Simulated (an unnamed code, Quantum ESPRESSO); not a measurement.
# The work function of Re(0001), 4 layers, one monolayer of S on hcp sites, level by level, part 2 of 6

How much energy does it take to lift an electron out of Re(0001), 4 layers, one monolayer of S on hcp sites, and how far do the settings matter?

Quantum ESPRESSO 7.5; plane-wave DFT, PBE, GBRV ultrasoft pseudopotentials; geometry and cross-check by the unnamed code with PAW datasets.

So far. Step 2 (Geometry from the unnamed code): The relaxation lowers the energy by 102 meV an atom. Held were the atoms numbered 1 and 2; the forces quoted are those on the free ones.

### 3. Ground state

A dipole correction (tefield, dipfield, eamp = 0) lets each face keep its own vacuum level; its ramp sits in the vacuum at emaxpos, and symmetry is switched off.

Level of this step: plane-wave DFT, PBE, GBRV ultrasoft pseudopotentials (Quantum ESPRESSO 7.5).

File scf.in:

```
&control
  prefix = 'scf'
  outdir = './out'
  pseudo_dir = './pseudo'
  calculation = 'scf'
  tprnfor = .true.
  tefield = .true.
  dipfield = .true.
/
&system
  ibrav = 0
  nat = 5
  ntyp = 2
  ecutwfc = 40
  ecutrho = 200
  occupations = 'smearing'
  smearing = 'mv'
  degauss = 0.02
  edir = 3
  emaxpos = 0.97
  eopreg = 0.04
  eamp = 0.0
/
&electrons
  conv_thr = 1e-07
  mixing_beta = 0.4
  electron_maxstep = 120
  mixing_mode = 'local-TF'
/
ATOMIC_SPECIES
  Re  186.2070  re_pbe_v1.2.uspp.F.UPF
  S   32.0600  s_pbe_v1.4.uspp.F.UPF
CELL_PARAMETERS angstrom
  2.75999999997399 0.00000000000000 0.00000000000000
  1.37999999998699 2.39023011442253 0.00000000000000
  0.00000000000000 0.00000000000000 25.68610000000000
ATOMIC_POSITIONS crystal
  Re  0.666666666667 0.666666666667 0.323131966300
  Re  -0.000000000000 -0.000000000000 0.409898739000
  Re  0.666666666667 0.666666666667 0.497994693365
  Re  -0.000000000000 -0.000000000000 0.585177983139
  S   0.666666666667 0.666666666667 0.651507345181
K_POINTS automatic
  12 12 1 0 0 0
```

Launch:

```sh
> OMP_NUM_THREADS=1 mpirun -n 4 pw.x -nk 4 -in scf.in > scf.out
```

What it wrote:

```text
Program PWSCF v.7.5 starts
[citation notice left out]

     Parallel version (MPI & OpenMP), running on       4 processor cores
     Number of MPI processes:                 4
     Threads/MPI process:                     1

     MPI processes distributed on     1 nodes
[...]
Current dimensions of program PWSCF are:
     Max number of different atomic species (ntypx) = 10
     Max number of k-points (npk) =  40000
     Max angular momentum in pseudopotentials (lmaxx) =  4
     Presently no symmetry can be used with electric field

     K-points division:     npool     =       4
     Subspace diagonalization in iterative solution of the eigenvalue problem:
     a serial algorithm will be used

     G-vector sticks info
     --------------------
     sticks:   dense  smooth     PW     G-vecs:    dense   smooth      PW
     Sum         379     301    109                54729    39195    7951

     Using Slab Decomposition

     bravais-lattice index     =            0
     lattice parameter (alat)  =       5.2156  a.u.
     unit-cell volume          =    1143.5195 (a.u.)^3
     number of atoms/cell      =            5
     number of atomic types    =            2
     number of electrons       =        66.00
     number of Kohn-Sham states=           40
     kinetic-energy cutoff     =      40.0000  Ry
     charge density cutoff     =     200.0000  Ry
     scf convergence threshold =      1.0E-07
     mixing beta               =       0.4000
     number of iterations used =            8  local-TF  mixing
     Exchange-correlation=  SLA  PW   PBX  PBC
                           (   1   4   3   4   0   0   0)

     celldm(1)=   5.215644  celldm(2)=   0.000000  celldm(3)=   0.000000
     celldm(4)=   0.000000  celldm(5)=   0.000000  celldm(6)=   0.000000

     crystal axes: (cart. coord. in units of alat)
               a(1) = (   1.000000   0.000000   0.000000 )
               a(2) = (   0.500000   0.866025   0.000000 )
               a(3) = (   0.000000   0.000000   9.306558 )

     reciprocal axes: (cart. coord. in units 2 pi/alat)
               b(1) = (  1.000000 -0.577350  0.000000 )
               b(2) = (  0.000000  1.154701  0.000000 )
               b(3) = (  0.000000  0.000000  0.107451 )

     PseudoPot. # 1 for Re read from file:
     ./pseudo/re_pbe_v1.2.uspp.F.UPF
     Pseudo is Ultrasoft + core correction, Zval = 15.0
     Generated by new atomic code, or converted to UPF format
     Using radial grid of  981 points,  8 beta functions with:
                l(1) =   0
                l(2) =   0
                l(3) =   1
                l(4) =   1
                l(5) =   2
                l(6) =   2
                l(7) =   3
                l(8) =   3
     Q(r) pseudized with  8 coefficients,  rinner =    1.150   1.150   1.150
                                                       1.150   1.150   1.150
                                                       1.150

     PseudoPot. # 2 for S  read from file:
     ./pseudo/s_pbe_v1.4.uspp.F.UPF
     Pseudo is Ultrasoft + core correction, Zval =  6.0
     Generated by new atomic code, or converted to UPF format
     Using radial grid of  907 points,  6 beta functions with:
                l(1) =   0
                l(2) =   0
                l(3) =   1
                l(4) =   1
                l(5) =   2
                l(6) =   2
     Q(r) pseudized with  8 coefficients,  rinner =    1.300   1.300   1.300
                                                       1.300   1.300

     atomic species   valence    mass     pseudopotential
     Re               15.00   186.20700     Re( 1.00)
     S                 6.00    32.06000     S ( 1.00)

     No symmetry found

   Cartesian axes

     site n.     atom                  positions (alat units)
         1        Re     tau(   1) = (   1.0000000   0.5773503   3.0072464  )
         2        Re     tau(   2) = (   0.0000000   0.0000000   3.8147464  )
         3        Re     tau(   3) = (   1.0000000   0.5773503   4.6346165  )
         4        Re     tau(   4) = (   0.0000000   0.0000000   5.4459928  )
         5        S      tau(   5) = (   1.0000000   0.5773503   6.0632909  )

     number of k points=    74  Marzari-Vanderbilt smearing, width (Ry)=  0.0200
                       cart. coord. in units 2pi/alat
        k(    1) = (   0.0000000   0.0000000   0.0000000), wk =   0.0138889
        k(    2) = (   0.0000000   0.0962250   0.0000000), wk =   0.0277778
        k(    3) = (   0.0000000   0.1924501   0.0000000), wk =   0.0277778
        k(    4) = (   0.0000000   0.2886751   0.0000000), wk =   0.0277778
        k(    5) = (   0.0000000   0.3849002   0.0000000), wk =   0.0277778
        k(    6) = (   0.0000000   0.4811252   0.0000000), wk =   0.0277778
        k(    7) = (   0.0000000  -0.5773503   0.0000000), wk =   0.0138889
        k(    8) = (   0.0833333  -0.0481125   0.0000000), wk =   0.0277778
        k(    9) = (   0.0833333   0.0481125   0.0000000), wk =   0.0277778
        k(   10) = (   0.0833333   0.1443376   0.0000000), wk =   0.0277778
[...]
k(   74) = (  -0.5000000  -0.2886751   0.0000000), wk =   0.0138889

     Dense  grid:    54729 G-vectors     FFT dimensions: (  24,  24, 225)

     Smooth grid:    39195 G-vectors     FFT dimensions: (  24,  24, 200)

     Initial potential from superposition of free atoms

     starting charge      63.9998, renormalised to      66.0000

     negative rho (up, down):  5.206E-01 0.000E+00

     Adding external electric field

     Computed dipole along edir(3) :
        Dipole               -1.7969 Ry au,         -4.5673 Debye
        Dipole field         -0.0197 Ry au,

        Potential amp.        1.8403 Ry
        Total length         46.5981 bohr

     Starting wfcs are   56 randomized atomic wfcs

     Self-consistent Calculation

     iteration #  1     ecut=    40.00 Ry     beta= 0.40
     Davidson diagonalization with overlap
     ethr =  1.00E-02,  avg # of iterations =  9.4

     negative rho (up, down):  5.916E-01 0.000E+00

     Adding external electric field

     Computed dipole along edir(3) :
        Dipole                1.9963 Ry au,          5.0742 Debye
        Dipole field          0.0219 Ry au,

        Potential amp.       -2.0446 Ry
        Total length         46.5981 bohr

[...]
Dipole               -0.0558 Ry au,         -0.1420 Debye
[...]
total energy              =    -786.65588353 Ry
     estimated scf accuracy    <       0.01632522 Ry

[...]
iteration # 20     ecut=    40.00 Ry     beta= 0.40
[...]
negative rho (up, down):  5.324E-01 0.000E+00

[...]
Dipole                0.0709 Ry au,          0.1803 Debye
[...]
total energy              =    -786.65469812 Ry
     estimated scf accuracy    <       0.00033339 Ry

     iteration # 21     ecut=    40.00 Ry     beta= 0.40
[...]
negative rho (up, down):  5.312E-01 0.000E+00

[...]
Dipole                0.0680 Ry au,          0.1729 Debye
[...]
total energy              =    -786.65470244 Ry
     estimated scf accuracy    <       0.00002553 Ry

     iteration # 22     ecut=    40.00 Ry     beta= 0.40
[...]
negative rho (up, down):  5.311E-01 0.000E+00

[...]
Dipole                0.0640 Ry au,          0.1625 Debye
[...]
total energy              =    -786.65470354 Ry
     estimated scf accuracy    <       0.00007260 Ry

     iteration # 23     ecut=    40.00 Ry     beta= 0.40
[...]
negative rho (up, down):  5.307E-01 0.000E+00

[...]
Dipole                0.0615 Ry au,          0.1564 Debye
[...]
total energy              =    -786.65470179 Ry
     estimated scf accuracy    <       0.00000857 Ry

     iteration # 24     ecut=    40.00 Ry     beta= 0.40
[...]
negative rho (up, down):  5.307E-01 0.000E+00

[...]
Dipole                0.0607 Ry au,          0.1543 Debye
[...]
total energy              =    -786.65470223 Ry
     estimated scf accuracy    <       0.00000304 Ry

     iteration # 25     ecut=    40.00 Ry     beta= 0.40
[...]
negative rho (up, down):  5.308E-01 0.000E+00

[...]
Dipole                0.0601 Ry au,          0.1526 Debye
[...]
total energy              =    -786.65470257 Ry
     estimated scf accuracy    <       0.00000152 Ry

     iteration # 26     ecut=    40.00 Ry     beta= 0.40
[...]
negative rho (up, down):  5.308E-01 0.000E+00

[...]
Dipole                0.0598 Ry au,          0.1521 Debye
[...]
total energy              =    -786.65470263 Ry
     estimated scf accuracy    <       0.00000023 Ry

     iteration # 27     ecut=    40.00 Ry     beta= 0.40
[...]
negative rho (up, down):  5.308E-01 0.000E+00

[...]
Dipole                0.0586 Ry au,          0.1489 Debye
[...]
End of self-consistent calculation

          k = 0.0000 0.0000 0.0000 (  4813 PWs)   bands (ev):

   -73.5718 -73.1256 -73.0743 -73.0403 -35.7421 -35.3682 -34.9990 -34.9989
   -34.9388 -34.5473 -34.5037 -34.5037 -34.4222 -34.4222 -34.3435 -34.3435
   -10.1085  -2.6387  -1.7813  -0.5409   0.2482   2.9236   4.0011   4.0011
     4.3538   4.8766   5.1129   5.1129   5.1827   5.4165   5.4165   5.8716
     5.8716   6.5251   6.5251   6.9941   8.0032   8.0032   9.2648   9.2648

          k = 0.0000 0.0962 0.0000 (  4881 PWs)   bands (ev):

   -73.5666 -73.1195 -73.0695 -73.0366 -35.7252 -35.3550 -35.0742 -35.0146
   -34.9341 -34.5699 -34.5555 -34.5213 -34.4696 -34.4356 -34.3992 -34.3559
    -9.9621  -2.3683  -1.5234  -0.2862   0.5314   2.8365   3.6301   4.1751
     4.2382   4.6687   4.8099   5.1345   5.2537   5.3124   5.6304   5.8146
     6.0353   6.3106   6.4260   6.6447   7.8788   7.9463   9.2001   9.3408

          k = 0.0000 0.1925 0.0000 (  4905 PWs)   bands (ev):

   -73.5524 -73.1027 -73.0563 -73.0265 -35.6797 -35.3302 -35.2447 -35.0569
   -34.9597 -34.7069 -34.6579 -34.5863 -34.5684 -34.5012 -34.4724 -34.3895
    -9.5385  -1.6250  -0.8405   0.3190   1.2534   2.2779   3.1953   3.8162
     4.1504   4.3359   4.5058   4.6010   5.0155   5.5844   5.6794   5.7975
     6.1183   6.2922   6.4990   6.8857   7.7251   7.7959   9.0490   9.0511

          k = 0.0000 0.2887 0.0000 (  4893 PWs)   bands (ev):

   -73.5330 -73.0791 -73.0384 -73.0133 -35.6231 -35.5047 -35.2637 -35.1140
   -35.0741 -34.8846 -34.8171 -34.7236 -34.6308 -34.5510 -34.5230 -34.4353
    -8.8828  -0.6910  -0.1006   0.6285   1.5961   1.8489   2.8346   3.2700
     3.6551   4.0029   4.3566   4.3982   4.8171   5.3543   5.5325   5.9479
     6.5232   7.0522   7.2509   7.7379   7.8545   8.1795   9.0307   9.0618

          k = 0.0000 0.3849 0.0000 (  4907 PWs)   bands (ev):

   -73.5134 -73.0543 -73.0206 -73.0009 -35.7385 -35.5748 -35.2710 -35.2482
   -35.1705 -35.0513 -34.9524 -34.7598 -34.6917 -34.5979 -34.5737 -34.4812
    -8.0793  -0.7996   0.3693   0.6866   1.2451   1.7005   2.4475   2.8119
     3.1719   3.8852   4.0188   4.9605   5.2405   5.4629   5.8629   6.2065
     7.0026   8.1355   8.2832   8.3141   8.9618   9.2693   9.4692   9.6098

          k = 0.0000 0.4811 0.0000 (  4913 PWs)   bands (ev):

   -73.4991 -73.0347 -73.0081 -72.9927 -35.9020 -35.5765 -35.3997 -35.3077
   -35.2115 -35.1799 -34.9531 -34.7646 -34.7353 -34.6462 -34.6108 -34.5148
    -7.3072  -1.6814   0.4033   0.7200   0.9692   1.4548   2.1985   2.5419
     2.8873   3.7274   3.9831   5.2119   5.6782   5.8321   6.1682   7.1533
     7.5519   8.9893   9.0415   9.6007   9.8897  10.3863  10.4744  10.5030

[...]
the Fermi energy is     6.8150 ev

!    total energy              =    -786.65470260 Ry
     estimated scf accuracy    <       0.00000010 Ry
     smearing contrib. (-TS)   =       0.00248997 Ry
     internal energy E=F+TS    =    -786.65719257 Ry

     The total energy is F=E-TS. E is the sum of the following terms:
     one-electron contribution =   -7243.38251862 Ry
     hartree contribution      =    3626.79047721 Ry
     xc contribution           =    -218.89145521 Ry
     ewald contribution        =    3048.82626635 Ry
     electric field correction =       0.00003769 Ry

     convergence has been achieved in  27 iterations

     negative rho (up, down):  5.308E-01 0.000E+00

     Forces acting on atoms (cartesian axes, Ry/au):

     atom    1 type  1   force =     0.00000013   -0.00000179    0.02855705
     atom    2 type  1   force =    -0.00000176    0.00000294   -0.02795159
     atom    3 type  1   force =     0.00000033    0.00000022   -0.00203702
     atom    4 type  1   force =     0.00000139    0.00000021    0.00214227
     atom    5 type  2   force =    -0.00000008   -0.00000158   -0.00071072

     Total force =     0.040075     Total SCF correction =     0.002262

[...]
=------------------------------------------------------------------------------=
   JOB DONE.
=------------------------------------------------------------------------------=
[key lines of the parts left out:]
Dipole field          0.0006 Ry au,
```

This step gave:

* free energy: -10702.9825 eV
* Fermi energy: 6.815 eV
* dipole along the normal: 0.03100 e·Å

Routines nest. By routine:

```csv
routine,calls
PWSCF,1
electrons,1
c_bands,27
cegterg,513
h_psi,1998
fftw,113658
vloc_psi,1998
sum_band,27
calbec,2587
h_psi:calbec,1998
add_vuspsi,1998
s_psi,1998
mix_rho,27
newd,28
```

The run needed 27 iterations to bring the estimated error under 1e-07 Ry; the largest force on any atom, held or free, is 0.73 eV/Å.

### 4. Potential by pp.x

plot_num = 11 writes the bare and Hartree potential. It leaves out exchange and correlation, which fade slowly, so it flattens close to the surface.

File pot.in:

```
&inputpp
  prefix = 'scf'
  outdir = './out'
  filplot = 'pot.dat'
  plot_num = 11
/
```

Launch:

```sh
> OMP_NUM_THREADS=1 mpirun -n 4 pp.x -in pot.in > pot.out
```

What it wrote:

```text
[banner, memory and clock lines left out]
Program POST-PROC v.7.5 starts

          URL

     ./out/scf.save/

     IMPORTANT: XC functional enforced from input :
     Exchange-correlation= PBE
                           (   1   4   3   4   0   0   0)
     Any further DFT definition will be discarded
     Please, verify this is what you really want

     negative rho (up, down):  5.308E-01 0.000E+00

     Adding external electric field

     Computed dipole along edir(3) :
        Dipole                0.0586 Ry au,          0.1489 Debye
        Dipole field          0.0006 Ry au,

        Potential amp.       -0.0600 Ry
        Total length         46.5981 bohr

     Calling punch_plot, plot_num =  11

     Adding external electric field

     Computed dipole along edir(3) :
        Dipole                0.0586 Ry au,          0.1489 Debye
        Dipole field          0.0006 Ry au,

        Potential amp.       -0.0600 Ry
        Total length         46.5981 bohr

     Writing data to file  pot.dat
     Message from routine chdens:
     namelist plot not found or invalid, exiting
```

Numbers from this step:

| Property | Result |
| --- | --- |
| work function of the upper face | 4.292 eV |
| slope of the potential above | 2.69e-5 eV/Å |
| upper vacuum line continued to the top atoms, over the Fermi level | 4.292 eV |
| work function of the lower face | 5.142 eV |
| slope of the potential below | -2.98e-4 eV/Å |
| lower vacuum line continued to the bottom atoms, over the Fermi level | 5.140 eV |

The potential energy, planar mean oscillates, so the rows of the table below give means over windows of 2.28 Å about each position, cut where the curve ends. Its maxima inside the range that stand out by 2 % of the span (Å: eV): 9.4: -2.21, 11.6: -1.84, 13.9: -2.29, 16.0: -7.40. Its minima: 8.4: -14.4, 10.4: -14.7, 12.9: -14.6, 15.3: -15.5, 16.8: -20.2.

Electrostatic potential energy of an electron, with the sawtooth; zero at the Fermi level. Potential energy, planar mean against z; means over each step:

```csv
z (Å),"potential energy, planar mean (eV)"
1.14,5.13
3.42,5.14
5.70,4.79
7.98,-8.50
10.26,-9.70
12.54,-9.58
14.82,-10.6
17.10,-8.16
19.38,4.21
21.66,4.29
23.94,4.30
```

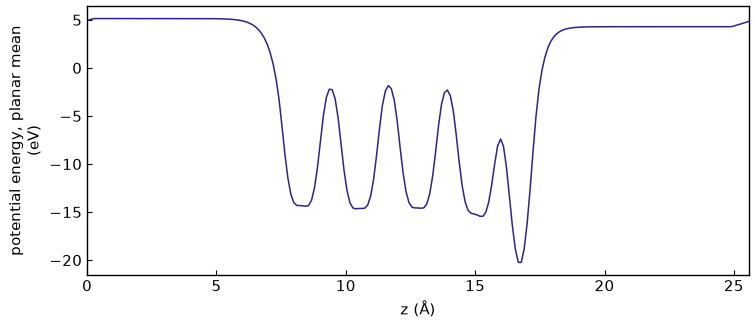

Potential energy, planar mean against z.

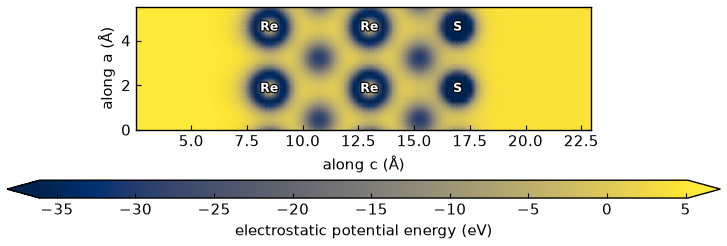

Electrostatic potential energy in the ca plane at fractional y = 0.667, with atoms of Re and S within 0.2 Å of it. With pseudopotentials it is smooth inside the atoms' cores, unlike the true potential. The far vacuum is left out of the map.

The vacuum is flat to 0.3 meV/Å, so its level is well defined. Inside the slab the curve depends on the local part of the pseudopotentials; only the vacuum level has a meaning of its own.

### 5. Planar and running averages

average.x takes the planar mean and smooths it over a window of one repeat.

File avg.in:

```
1
pot.dat
1.0
461
3
4.2116326140
```

Launch:

```sh
> OMP_NUM_THREADS=1 average.x < avg.in > avg.out
```

What it wrote:

```text
[banner, memory and clock lines left out]
Program AVERAGE v.7.5 starts

          URL

     Reading header from file  pot.dat
     Reading data from file  pot.dat
     Output written to file avg.dat

[...]
```

The potential energy (planar mean) oscillates, so the rows of the table below give means over windows of 2.23 Å about each position, cut where the curve ends. Its maxima inside the range that stand out by 2 % of the span (Å: eV): 9.4: -2.12, 11.6: -1.84, 13.9: -2.30, 16.0: -7.41. Its minima: 8.5: -14.4, 10.4: -14.7, 12.9: -14.6, 15.3: -15.5, 16.7: -20.4.

Electrostatic potential energy of an electron, with the sawtooth; zero at the Fermi level; window 2.2287 Å. Table of potential energy by z; means over each step:

```csv
z (Å),planar mean (eV),running mean (eV)
1.11,5.13,5.07
3.34,5.14,5.14
5.57,4.90,4.47
7.80,-7.79,-6.34
10.03,-9.80,-9.76
12.26,-9.60,-9.65
14.49,-10.3,-10.7
16.72,-10.4,-10.1
18.95,4.00,3.15
21.18,4.29,4.29
23.41,4.29,4.30
```

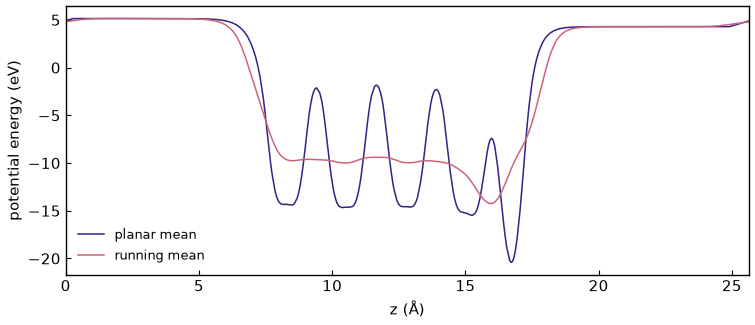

Potential energy against z.

Where the running mean is not flat inside, average.x's window, rounded to the grid, doesn't match the spacings there.

[end of part 2 of 6]

[Logs are printed without paths, hosts, clocks, repeated set-up lines and the standing remarks that a program may print on its own settings, such as how far it seeks lower states.]

[Hosts, paths, dates, database ids (printed as entryN), source tags and the programs' standing remarks are cut or masked in the printed files.]

[Maps of the electrostatic potential energy from the unnamed code leave out the sawtooth potential of an applied field or a dipole correction, so their vacuum need not be flat; planar profiles and work functions include it.]
